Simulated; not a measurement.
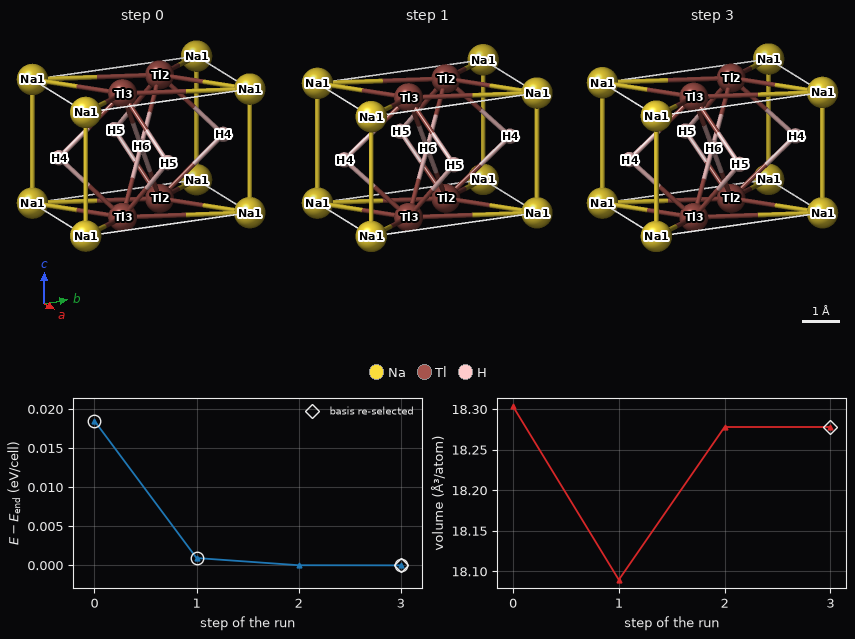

Frames of a relaxation of a crystal of NaTl2H3 (built on the YB2Ru3-191 type type), marked on the history of the run. Style: ball-and-stick. Shown: the cell of the calculation, slightly off an axis.

All numbers below come from DFT, PBEsol, plane waves, PAW.

The input:
```yaml
crystal:
  lattice:
    - [6.12509359, 0.0, 0.0]
    - [-3.0625468, 5.30448665, 0.0]
    - [0.0, 0.0, 3.38009451]
  atoms:
    - { symbol: Na, position: [0.0, 0.0, 0.0] }
    - { symbol: Tl, position: [0.33333333, 0.66666667, 0.0] }
    - { symbol: Tl, position: [0.66666667, 0.33333333, 0.0] }
    - { symbol: H, position: [0.5, 0.0, 0.5] }
    - { symbol: H, position: [0.0, 0.5, 0.5] }
    - { symbol: H, position: [0.5, 0.5, 0.5] }
kpoints:
  mp_grid: { grid: [6, 6, 6] }
hamiltonian:
  xc: pbesol
scf:
  occupations: { method: fermi_dirac, width: 0.03 }
relax:
  f_tol: 0.01
  cell: {}
  max_steps: 120
```

Run as
```bash
dft run input.yaml --threads 2 --pin off --max-ram 2211MiB --backend cpu --events-out ev --progress --plain --runs-dir out
```

### What happens along the run?

After 2 accepted moves (3 points after the start) the energy has fallen by 18.5 meV per cell of the calculation. All forces vanish by symmetry, so only the cell relaxes. Pressure: −0.24 GPa at the start and 0.02 GPa at the end. The SCF was repeated once at an unchanged geometry on a basis and grid sized afresh for the cell, which shifted the energy by less than 0.05 meV per cell of the calculation at most. No atom moves by more than 0.005 Å relative to the cell. The volume changes by −0.1 %, with a = b 6.125 → 6.202 Å (+1.3 %), c 3.380 → 3.292 Å (−2.6 %). Some distances before and after: Na1–Na1 3.380 → 3.292 Å, Na1–Tl2 3.536 → 3.581 Å, Tl2–H4 2.446 → 2.432 Å. The space group stays P6/mmm (No. 191). The run took 18 s on 2 threads of AMD EPYC (Zen 3) (shared host), peak memory 0.43 GiB. From step 0 to 1: volume −1.2 %, energy −17.6 meV per cell of the calculation. From step 1 to 3: volume +1.0 %, energy −0.9 meV per cell of the calculation.
